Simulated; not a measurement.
## LaAg: geometry relaxation

The run: geometry relaxation of LaAg (Pm-3m, 2 atoms in the cell). Method and program: DFT PBE, scalar-relativistic, plane waves, PAW, no spin polarisation.

The structure was built on a prototype by a generator; it need not be a known phase.

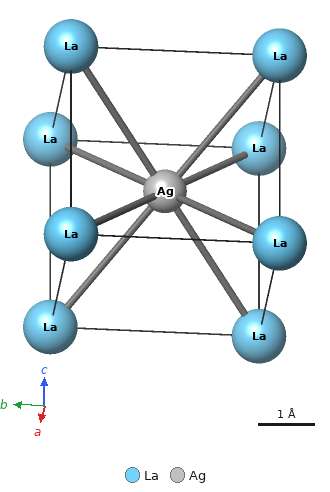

Fig. 1: The starting structure (ball-and-stick view of the cell of the calculation, seen at an oblique angle). An atom can appear more than once, as a periodic image. Near neighbours in the periodic cell (some may lie outside the picture): La has 8 Ag at 3.27 Å; Ag has 8 La at 3.27 Å.

### Summary

| quantity | value |
| --- | --- |
| outcome | converged |
| space group (tolerance 0.01 Å) | Pm-3m (221) |
| electrons treated | 30 |
| free energy | −13841.1901 eV |
| Fermi energy | 12.710 eV |
| gap on the k-point mesh | none (metallic) |
| pressure | −0.01 GPa |
| final volume | 56.07 Å³ |
| largest force (length of the vector) at the end | under 0.001 eV/Å |
| final cell | a = 3.828 Å, b = 3.828 Å, c = 3.828 Å, α = 90.00°, β = 90.00°, γ = 90.00° |
| hardware | 8 threads of AMD EPYC (Zen 3), 32 GiB of memory available, shared host |
| wall time | 4 s (CPU time 22 s) |
| peak memory | 0.49 GiB |

### Input
```yaml
crystal:
  lattice:
    - [3.77249235, 0.0, 0.0]
    - [0.0, 3.77249235, 0.0]
    - [0.0, 0.0, 3.77249235]
  atoms:
    - { symbol: La, position: [0.0, 0.0, 0.0] }
    - { symbol: Ag, position: [0.5, 0.5, 0.5] }
basis:
  ecutwfc: 420
kpoints:
  mp_grid: { grid: [8, 8, 8] }
hamiltonian:
  xc: pbe
scf:
  occupations: { method: gaussian, width: 0.05 }
output:
  forces: true
  stress: true
  eigenvalues: true
relax:
  adjacent_minimum: "off"
  f_tol: 0.005
  max_steps: 80
  cell: { stress_tol: 0.05 }
```

Command:
```bash
dft run input.yaml --threads 8 --pin off --max-ram 14336MiB --backend cpu --events-out ev --progress --plain --runs-dir out
```

### The program's output
```
Engine: dft, x86_64-unknown-linux-gnu
Pseudopotentials: kind: paw
Pseudopotential: La, paw, valence charge 11, recommended cutoff 420 eV (normal), La.paw
Pseudopotential: Ag, paw, valence charge 19, recommended cutoff 420 eV (normal), Ag.paw
Functional definition: PBE
  parameter kappa = 0.804
  parameter beta = 0.06672455060314922
  exchange = pbe_x(kappa = kappa, mu = beta*pi^2/3)
  correlation = pbe_c(beta = beta)
Crystal: 2 atoms, lattice volume = 53.689 Å³
Basis set: ecut = 420 eV, 1021 PW (Γ), exchange–correlation on 54×54×54 points (8 copies of the dense FFT grid, shifted against one another)
Bands: 19, of which v1, the nominal top of the filled ones, is band 15 counted from 1 (14 counted from 0)
Symmetry: 48 space group operations
Space group: Pm-3m (ITA 221), of the structure as read, at distance tolerance 3.8e-5 Å
k-points: 35 of 512
Non-local potential: La, projectors of the file, l = 0: 3, l = 1: 2, l = 2: 2, l = 3: 3
Non-local potential: Ag, projectors of the file, l = 0: 3, l = 1: 2, l = 2: 2, l = 3: 1
PAW form: soft (Blöchl's): semilocal exchange-correlation on the pseudo side does not see the compensation charge
PAW one-centre angular grid: La, 590 points (default); XC on 64 Gauss nodes
PAW one-centre angular grid: Ag, 590 points (default); XC on 64 Gauss nodes
Initial density: superposition of atomic densities (neutral atoms: chi_scale 0, normalization atom), corrected by the library's trained network
Initial wavefunctions: pseudopotential atomic-orbital guess
Functional: x = pbe(κ = 0.804, μ = 0.2195149727645171), c = pbe(β = 0.06672455060314922)
SCF iter   1: F=—  HF=-13841.173439 eV  |F-HF|=—  |Δ(HF+E_count)|=         —  Δρ=2.33e-3  dr2=3.99e-3  ethr=1.77e-3  ⟨swp⟩=3.5  Hψ=2486  notcnv=0
preconditioner: auto → Resta (q_TF=auto, 2.476 Å⁻¹)  ε∞=7.4  [insulator: Δε(μ)=0.099 eV  Ē_g=8.934 eV  σ=0.050 eV  W_gap=0.51  n_scr=18 (ndim 8)  ℏωp=22.7 eV  f_vac=0.000  D(μ)=1.04/eV (n_scr^D=6)  ε∞_Penn≈7.4]
SCF iter   2: F=—  HF=-13841.172871 eV  |F-HF|=—  |Δ(HF+E_count)|=   5.68e-4  Δρ=1.51e-3  dr2=1.60e-3  ethr=1.33e-5  ⟨swp⟩=2.6  Hψ=1478  notcnv=0
preconditioner: auto → Kerker (q_TF=auto, 2.476 Å⁻¹)  [metal: Δε(μ)=0.018 eV  Ē_g=8.914 eV  σ=0.050 eV  W_gap=0.19  n_scr=18 (ndim 8)  ℏωp=22.7 eV  f_vac=0.000  D(μ)=1.04/eV (n_scr^D=6)]
SCF iter   3: F=—  HF=-13841.172562 eV  |F-HF|=—  |Δ(HF+E_count)|=   3.09e-4  Δρ=2.92e-4  dr2=3.18e-5  ethr=5.32e-6  ⟨swp⟩=2.8  Hψ=1204  notcnv=0
SCF iter   4: F=—  HF=-13841.172564 eV  |F-HF|=—  |Δ(HF+E_count)|=   2.10e-6  Δρ=1.08e-4  dr2=5.12e-6  ethr=1.06e-7  ⟨swp⟩=2.0  Hψ=1156  notcnv=0
SCF iter   5: F=—  HF=-13841.172567 eV  |F-HF|=—  |Δ(HF+E_count)|=   2.33e-6  Δρ=4.06e-5  dr2=7.29e-7  ethr=1.71e-8  ⟨swp⟩=2.1  Hψ=973  notcnv=0
SCF iter   6: F=-13841.172567 eV  HF=-13841.172567 eV  |F-HF|=1.81e-8  |Δ(HF+E_count)|=   2.08e-7  Δρ=7.11e-6  dr2=2.37e-8  ethr=3.33e-10  ⟨swp⟩=4.7  Hψ=3108  notcnv=0
SCF 1 converged in 6 iterations: F = -13841.172567 eV  dr2 = 2.37e-8
  greatest PAW one-centre occupation: 1.001 electrons in one spin orbital (limit 2), on the Ag atom at site 1 (counted from 0), in its partial waves of l = 0
relax step   1: F+E_penalty+E_count = -13841.17256680 eV  Δ(F+E_penalty+E_count) = +0.000e0 eV  max|allowed force component| = 5.700e-29 eV/Å  Δτ_max = 0.0000 Å  P = +2.452 GPa  Ω = 53.689 Å³  (6 SCF iters, dr2 threshold 1.00e-7 eV, accepted)
Crystal: 2 atoms, lattice volume = 56.830 Å³
Basis set: ecut = 420 eV, 1141 PW (Γ), exchange–correlation on 54×54×54 points (8 copies of the dense FFT grid, shifted against one another)
Initial density: handed on by an earlier stage of this run
Initial wavefunctions: those handed on with the density
iter 1 solved again at ethr=2.30e-4 eV; its pass at ethr=3.10e-3 eV (dr2=6.89e-2 eV) is discarded
SCF iter   1: F=—  HF=-13841.205914 eV  |F-HF|=—  |Δ(HF+E_count)|=         —  Δρ=8.26e-3  dr2=7.02e-2  ethr=2.30e-4  ⟨swp⟩=1.6  Hψ=4836  notcnv=0
preconditioner: auto → Kerker (q_TF=auto, 2.453 Å⁻¹)  [metal: Δε(μ)=0.011 eV  Ē_g=8.899 eV  σ=0.050 eV  W_gap=0.13  n_scr=18 (ndim 8)  ℏωp=22.0 eV  f_vac=0.000  D(μ)=1.14/eV (n_scr^D=6)]
SCF iter   2: F=—  HF=-13841.190287 eV  |F-HF|=—  |Δ(HF+E_count)|=   1.56e-2  Δρ=2.90e-3  dr2=6.23e-3  ethr=2.30e-4  ⟨swp⟩=2.1  Hψ=1060  notcnv=0
SCF iter   3: F=—  HF=-13841.188615 eV  |F-HF|=—  |Δ(HF+E_count)|=   1.67e-3  Δρ=1.52e-3  dr2=1.83e-3  ethr=2.08e-5  ⟨swp⟩=1.7  Hψ=1019  notcnv=0
SCF iter   4: F=—  HF=-13841.188061 eV  |F-HF|=—  |Δ(HF+E_count)|=   5.55e-4  Δρ=2.62e-4  dr2=2.96e-5  ethr=6.11e-6  ⟨swp⟩=2.0  Hψ=1053  notcnv=0
SCF iter   5: F=—  HF=-13841.188079 eV  |F-HF|=—  |Δ(HF+E_count)|=   1.80e-5  Δρ=7.14e-5  dr2=3.73e-6  ethr=9.88e-8  ⟨swp⟩=2.0  Hψ=1181  notcnv=0
SCF iter   6: F=-13841.188079 eV  HF=-13841.188079 eV  |F-HF|=9.81e-9  |Δ(HF+E_count)|=   3.21e-7  Δρ=9.79e-6  dr2=6.48e-8  ethr=6.67e-10  ⟨swp⟩=5.7  Hψ=3605  notcnv=0
SCF 2 converged in 6 iterations: F = -13841.188079 eV  dr2 = 6.48e-8
relax step   2: F+E_penalty+E_count = -13841.18807854 eV  Δ(F+E_penalty+E_count) = -1.551e-2 eV  max|allowed force component| = 1.482e-29 eV/Å  Δτ_max = 0.0000 Å  P = -0.666 GPa  Ω = 56.830 Å³  energy of the carried Pulay correction = -4.505e-4 eV  (6 SCF iters, dr2 threshold 2.00e-7 eV, accepted)
Crystal: 2 atoms, lattice volume = 56.128 Å³
Basis set: ecut = 420 eV, 1045 PW (Γ), exchange–correlation on 54×54×54 points (8 copies of the dense FFT grid, shifted against one another)
iter 1 solved again at ethr=1.09e-5 eV; its pass at ethr=3.10e-3 eV (dr2=3.28e-3 eV) is discarded
SCF iter   1: F=—  HF=-13841.190564 eV  |F-HF|=—  |Δ(HF+E_count)|=         —  Δρ=1.81e-3  dr2=3.28e-3  ethr=1.09e-5  ⟨swp⟩=1.6  Hψ=4629  notcnv=0
preconditioner: auto → Kerker (q_TF=auto, 2.458 Å⁻¹)  [metal: Δε(μ)=0.027 eV  Ē_g=8.751 eV  σ=0.050 eV  W_gap=0.29  n_scr=18 (ndim 8)  ℏωp=22.2 eV  f_vac=0.000  D(μ)=1.00/eV (n_scr^D=6)]
SCF iter   2: F=—  HF=-13841.189852 eV  |F-HF|=—  |Δ(HF+E_count)|=   7.13e-4  Δρ=6.23e-4  dr2=2.62e-4  ethr=1.09e-5  ⟨swp⟩=2.0  Hψ=852  notcnv=0
SCF iter   3: F=—  HF=-13841.189785 eV  |F-HF|=—  |Δ(HF+E_count)|=   6.64e-5  Δρ=3.30e-4  dr2=8.02e-5  ethr=8.73e-7  ⟨swp⟩=2.1  Hψ=1004  notcnv=0
SCF iter   4: F=—  HF=-13841.189762 eV  |F-HF|=—  |Δ(HF+E_count)|=   2.29e-5  Δρ=5.00e-5  dr2=1.14e-6  ethr=2.67e-7  ⟨swp⟩=2.0  Hψ=1037  notcnv=0
SCF iter   5: F=-13841.189762 eV  HF=-13841.189762 eV  |F-HF|=3.74e-8  |Δ(HF+E_count)|=   1.81e-9  Δρ=1.16e-5  dr2=8.97e-8  ethr=6.67e-10  ⟨swp⟩=7.2  Hψ=3482  notcnv=0
SCF 3 converged in 5 iterations: F = -13841.189762 eV  dr2 = 8.97e-8
relax step   3: F+E_penalty+E_count = -13841.18976226 eV  Δ(F+E_penalty+E_count) = -1.684e-3 eV  max|allowed force component| = 3.367e-29 eV/Å  Δτ_max = 0.0000 Å  P = -0.050 GPa  Ω = 56.128 Å³  energy of the carried Pulay correction = -3.521e-4 eV  (5 SCF iters, dr2 threshold 2.00e-7 eV, accepted)
Crystal: 2 atoms, lattice volume = 56.075 Å³
iter 1 solved again at ethr=6.18e-8 eV; its pass at ethr=3.10e-3 eV (dr2=1.85e-5 eV) is discarded
SCF iter   1: F=—  HF=-13841.189775 eV  |F-HF|=—  |Δ(HF+E_count)|=         —  Δρ=1.46e-4  dr2=2.15e-5  ethr=6.18e-8  ⟨swp⟩=2.1  Hψ=4286  notcnv=0
preconditioner: auto → Kerker (q_TF=auto, 2.458 Å⁻¹)  [metal: Δε(μ)=0.033 eV  Ē_g=8.782 eV  σ=0.050 eV  W_gap=0.34  n_scr=18 (ndim 8)  ℏωp=22.2 eV  f_vac=0.000  D(μ)=1.00/eV (n_scr^D=6)]
SCF iter   2: F=—  HF=-13841.189789 eV  |F-HF|=—  |Δ(HF+E_count)|=   1.35e-5  Δρ=4.88e-5  dr2=1.89e-6  ethr=6.18e-8  ⟨swp⟩=2.0  Hψ=857  notcnv=0
SCF iter   3: F=—  HF=-13841.189779 eV  |F-HF|=—  |Δ(HF+E_count)|=   1.04e-5  Δρ=2.66e-5  dr2=6.03e-7  ethr=6.31e-9  ⟨swp⟩=1.8  Hψ=794  notcnv=0
SCF iter   4: F=—  HF=-13841.189778 eV  |F-HF|=—  |Δ(HF+E_count)|=   1.86e-7  Δρ=4.42e-6  dr2=9.40e-9  ethr=2.01e-9  ⟨swp⟩=2.1  Hψ=970  notcnv=0
SCF iter   5: F=-13841.189778 eV  HF=-13841.189778 eV  |F-HF|=4.84e-10  |Δ(HF+E_count)|=  1.09e-11  Δρ=1.18e-6  dr2=9.48e-10  ethr=2.10e-11  ⟨swp⟩=5.6  Hψ=2472  notcnv=0
SCF 4 converged in 5 iterations: F = -13841.189778 eV  dr2 = 9.48e-10
relax step   4: F+E_penalty+E_count = -13841.18977839 eV  Δ(F+E_penalty+E_count) = -1.613e-5 eV  max|allowed force component| = 6.640e-30 eV/Å  Δτ_max = 0.0000 Å  P = -0.001 GPa  Ω = 56.075 Å³  energy of the carried Pulay correction = -3.445e-4 eV  (5 SCF iters, dr2 threshold 6.31e-9 eV, accepted)
Initial wavefunctions: pseudopotential atomic-orbital guess (no wavefunctions were taken with the density)
iter 1 solved again at ethr=9.83e-9 eV; its pass at ethr=3.10e-3 eV (dr2=2.95e-6 eV) is discarded
SCF iter   1: F=—  HF=-13841.190083 eV  |F-HF|=—  |Δ(HF+E_count)|=         —  Δρ=7.42e-5  dr2=5.32e-7  ethr=9.83e-9  ⟨swp⟩=4.6  Hψ=5130  notcnv=0
preconditioner: auto → Kerker (q_TF=auto, 2.458 Å⁻¹)  [metal: Δε(μ)=0.034 eV  Ē_g=8.785 eV  σ=0.050 eV  W_gap=0.35  n_scr=18 (ndim 8)  ℏωp=22.2 eV  f_vac=0.000  D(μ)=1.00/eV (n_scr^D=6)]
SCF iter   2: F=—  HF=-13841.190094 eV  |F-HF|=—  |Δ(HF+E_count)|=   1.11e-5  Δρ=3.56e-5  dr2=1.35e-7  ethr=1.77e-9  ⟨swp⟩=2.0  Hψ=1119  notcnv=0
SCF iter   3: F=—  HF=-13841.190094 eV  |F-HF|=—  |Δ(HF+E_count)|=   5.61e-7  Δρ=1.19e-5  dr2=1.22e-8  ethr=4.50e-10  ⟨swp⟩=2.1  Hψ=860  notcnv=0
SCF iter   4: F=—  HF=-13841.190094 eV  |F-HF|=—  |Δ(HF+E_count)|=   5.41e-8  Δρ=7.00e-7  dr2=2.21e-10  ethr=4.05e-11  ⟨swp⟩=2.0  Hψ=1159  notcnv=0
SCF iter   5: F=-13841.190094 eV  HF=-13841.190094 eV  |F-HF|=7.28e-12  |Δ(HF+E_count)|=  9.82e-11  Δρ=1.05e-7  dr2=2.28e-12  ethr=1.00e-12  ⟨swp⟩=7.5  Hψ=3536  notcnv=0
SCF 5 converged in 5 iterations: F = -13841.190094 eV  dr2 = 2.28e-12
relax step   5: F+E_penalty+E_count = -13841.19009443 eV  Δ(F+E_penalty+E_count) = -3.160e-4 eV  max|allowed force component| = 5.259e-30 eV/Å  Δτ_max = 0.0000 Å  P = -0.006 GPa  Ω = 56.075 Å³  stress off target by 5.95e-3 GPa  SCF on the basis re-selected at this cell (its energy is not comparable with the rows above)  (5 SCF iters)
```

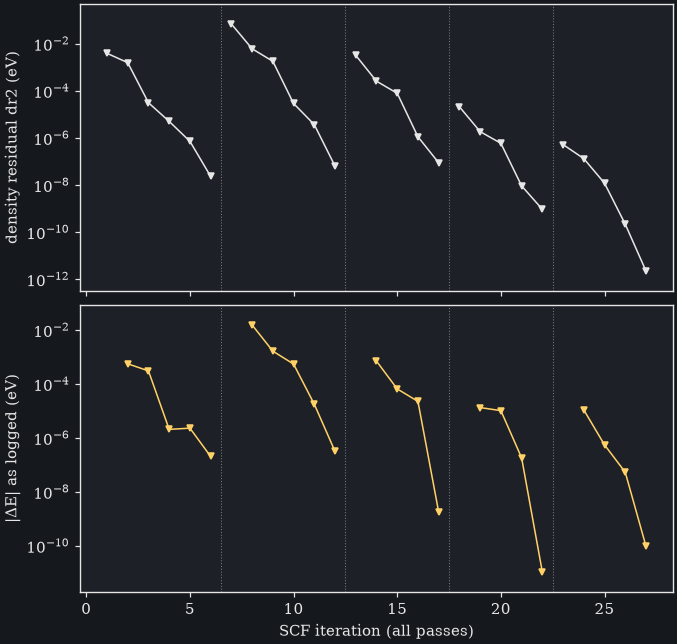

Fig. 2: Convergence of the self-consistent field: density residual dr2 and size of the energy change against the SCF iteration. The dotted lines part the SCF passes of the relaxation: geometry steps, rejected trials and re-solves on a re-selected basis. The 5 passes take 5 to 6 iterations each, 27 in all.

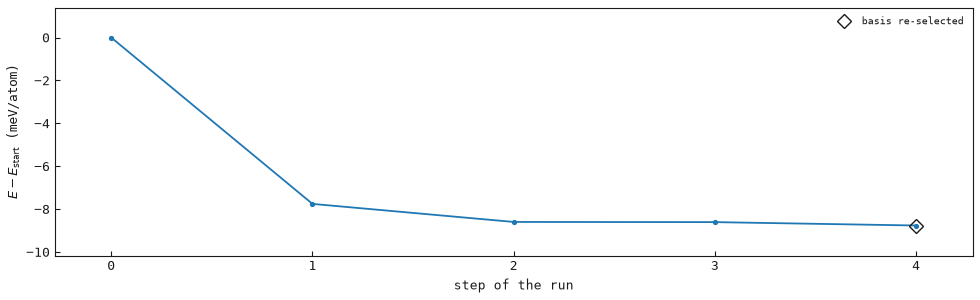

Fig. 3: Progress of the relaxation, step by step (the first geometry is step 0 here and step 1 in the log).

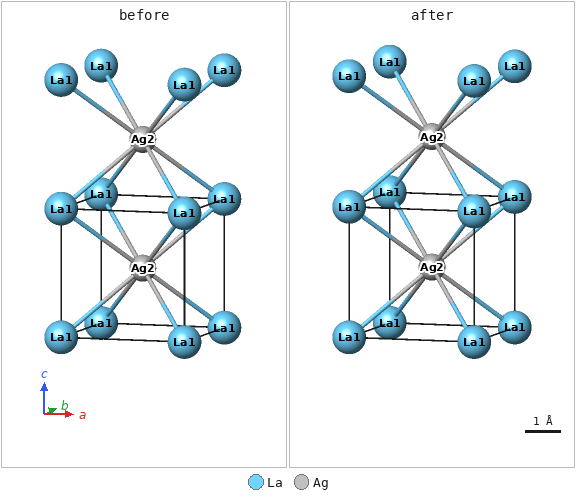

Fig. 4: Before (left) and after (right) the relaxation, at one scale (ball-and-stick view of the cell of the calculation, repeated 1 × 1 × 2, seen slightly off an axis). Over 3 geometry steps the energy falls by 8.6 meV per atom. All forces vanish by symmetry, so only the cell relaxes. The pressure goes from 2.45 to −0.01 GPa. The atoms keep their places relative to the cell (all moves are under 0.005 Å). The volume changes by +4.4 %, with a = b = c 3.772 → 3.828 Å (+1.5 %). Distances before and after: La1–Ag2 3.267 → 3.315 Å. The space group stays Pm-3m (No. 221). A last SCF at the same geometry on a re-selected plane-wave basis shifts the energy by −0.2 meV per atom. (Atoms are counted from 1 in the order of the input.)

```
basis re-selected at this cell: Δ(F+E_penalty+E_count) = -3.160e-4 eV, ΔP = -0.005 GPa vs the last step (what re-selecting the basis moved, of the pressure what is left beyond the Pulay correction that the steps carried, after the strain that the cell walked since its last selection, with what the two solves' SCF thresholds leave and, on support functions, any second-order correction that the steps lacked; it is no measure of the basis error at this ecutwfc). This SCF's stress stands 5.95e-3 GPa from its target on what of the cell is left free (relax.cell.stress_tol is 5.00e-2 GPa) and its largest allowed force component is 5.26e-30 eV/Å (relax.f_tol is 5.00e-3 eV/Å): within both
SCF converged after 5 iterations
Free energy (F): -13841.190094 eV
Harris-Foulkes:  -13841.190094 eV  (|F-HF|=7.28e-12)
Internal energy: -13841.188850 eV  (E = F + TS)
E sigma→0 (E₀):  -13841.189472 eV
Entropy (-TS):   -0.001245 eV (-0.622 meV/atom)
Fermi energy:    12.710482 eV
--- Per-component energies (eV) ---
  E_band       = -359.372991
  E_kinetic    = 718.125731
  E_local      = -3382.075459  (includes V_loc(G=0)·N_el)
  E_nonlocal   = 173.686929
  E_hartree    = 1493.368912
  E_xc         = -323.995454
  E_vxc        = -382.104175  (∫ρ·V_xc dr)
  E_paw        = -9317.280182  (= ΣΔE_a)
  E_vpaw       = -473.744182  (= ΣTr[D̂ρ^β])
  E_aug_tail   = 0.000308  (compensation charges beyond the density's cutoff)
  E_ewald      = -3203.019636
  E_smearing   = -0.001245  (= −TS)
  E_closure    = 0.000000  (closes the sum)
  Σ components = -13841.190094   (vs F -13841.190094, Δ=0.00e0)
--- Forces (eV/Å), atoms counted from 1 ---
  atom   1  La    -0.00000000     0.00000000    -0.00000000
  atom   2  Ag    -0.00000000    -0.00000000     0.00000000
  max |Σ_I F_I| component: 1.05e-29 eV/Å
--- Stress (GPa, compression-positive) ---
       -0.005951       0.000000       0.000000
        0.000000      -0.005951      -0.000000
        0.000000      -0.000000      -0.005951
  P = ⅓ Tr σ = -0.0060 GPa (-0.060 kbar)
--- Band table (eV; the first three rows and the last of 35) ---
  k-point 0: bands = ["-79.6110", "-43.0647", "-43.0647", "-43.0647", "-20.4941", "-3.8866", "-3.8866", "-3.8866", "7.5494", "7.5494", "7.5534", "8.1371", "8.1371", "8.1371", "12.8572", "12.8572", "14.1212", "14.1212", "14.1212"]
  k-point 1: bands = ["-79.6110", "-43.0651", "-43.0647", "-43.0647", "-20.4864", "-3.9928", "-3.8792", "-3.8792", "7.5803", "7.6393", "7.8032", "8.1323", "8.1323", "8.1442", "12.8241", "12.9616", "14.0412", "14.1200", "14.1200"]
  k-point 2: bands = ["-79.6109", "-43.0658", "-43.0647", "-43.0647", "-20.4677", "-4.2377", "-3.8614", "-3.8614", "7.6571", "7.8528", "8.1230", "8.1230", "8.1616", "8.4825", "12.7401", "12.9023", "13.9116", "14.1092", "14.1092"]
  k-point 34: bands = ["-79.6108", "-43.0665", "-43.0665", "-43.0665", "-20.3427", "-4.3699", "-4.3699", "-4.3699", "8.0562", "8.0562", "8.0562", "8.5026", "8.5026", "11.0870", "11.0870", "11.0870", "12.7641", "14.1635", "14.1635"]
--- Relaxed structure (4 steps of the walk, 4 accepted, 1 SCFs on fresh bases) ---
  F+E_penalty+E_count = -13841.19009443 eV   max|allowed force component| = 5.259e-30 eV/Å   (the final SCF, on the basis selected at the relaxed cell)
  cell:  # Å, volume = 56.0747 Å³
    - [3.8275637441669312, -3.0493890786131233e-34, 0.0]
    - [-4.33334237487128e-34, 3.8275637441669312, -3.209883240645393e-35]
    - [3.851859888774472e-34, -3.209883240645393e-35, 3.8275637441669312]
  atoms:
    - { symbol: La, position: [-1.489014463129041e-35, -1.5953726390408504e-36, 7.738575800363658e-48] }
    - { symbol: Ag, position: [0.5, 0.5, 0.5] }
```

### Trajectory as extended XYZ (Å, eV, eV/Å), 5 frames, from step=1 to step=5
```
2
Lattice="3.7725 0.0000 0.0000 0.0000 3.7725 0.0000 0.0000 0.0000 3.7725" Properties=species:S:1:pos:R:3:forces:R:3 step=1 energy=-13841.17257 pressure_GPa=2.45
La    0.0000    0.0000    0.0000    0.0000   0.0000   0.0000
Ag    1.8862    1.8862    1.8862    0.0000   0.0000   0.0000
2
Lattice="3.8447 0.0000 0.0000 0.0000 3.8447 0.0000 0.0000 0.0000 3.8447" Properties=species:S:1:pos:R:3:forces:R:3 step=2 energy=-13841.18808 pressure_GPa=-0.67
La    0.0000    0.0000    0.0000    0.0000   0.0000   0.0000
Ag    1.9223    1.9223    1.9223    0.0000   0.0000   0.0000
2
Lattice="3.8288 0.0000 0.0000 0.0000 3.8288 0.0000 0.0000 0.0000 3.8288" Properties=species:S:1:pos:R:3:forces:R:3 step=3 energy=-13841.18976 pressure_GPa=-0.05
La    0.0000    0.0000    0.0000    0.0000   0.0000   0.0000
Ag    1.9144    1.9144    1.9144    0.0000   0.0000   0.0000
2
Lattice="3.8276 0.0000 0.0000 0.0000 3.8276 0.0000 0.0000 0.0000 3.8276" Properties=species:S:1:pos:R:3:forces:R:3 step=4 energy=-13841.18978 pressure_GPa=-0.00
La    0.0000    0.0000    0.0000    0.0000   0.0000   0.0000
Ag    1.9138    1.9138    1.9138    0.0000   0.0000   0.0000
2
Lattice="3.8276 0.0000 0.0000 0.0000 3.8276 0.0000 0.0000 0.0000 3.8276" Properties=species:S:1:pos:R:3:forces:R:3 step=5 energy=-13841.19009 pressure_GPa=-0.01
La    0.0000    0.0000    0.0000    0.0000   0.0000   0.0000
Ag    1.9138    1.9138    1.9138    0.0000   0.0000   0.0000
```
